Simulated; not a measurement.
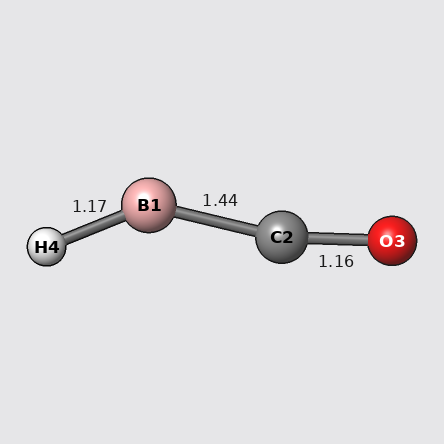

Bond lengths are marked in Å; every bond is drawn as one stick. Computed geometry: PBE0-D4/def2-TZVP optimisation. No frequency run is at hand to confirm it as a minimum.

**Which of the marked bonds are single, double, triple or aromatic?**

B1–C2 double; B1–H4 single; C2–O3 double.

**Write the SMILES.**

B=C=O

Time and hardware: the PBE0-D4/def2-TZVP relaxation behind this (4 atoms in its input) took 58 s of wall time on 2 threads of Arm Neoverse V2. The host was shared with other jobs. The program was a development build.
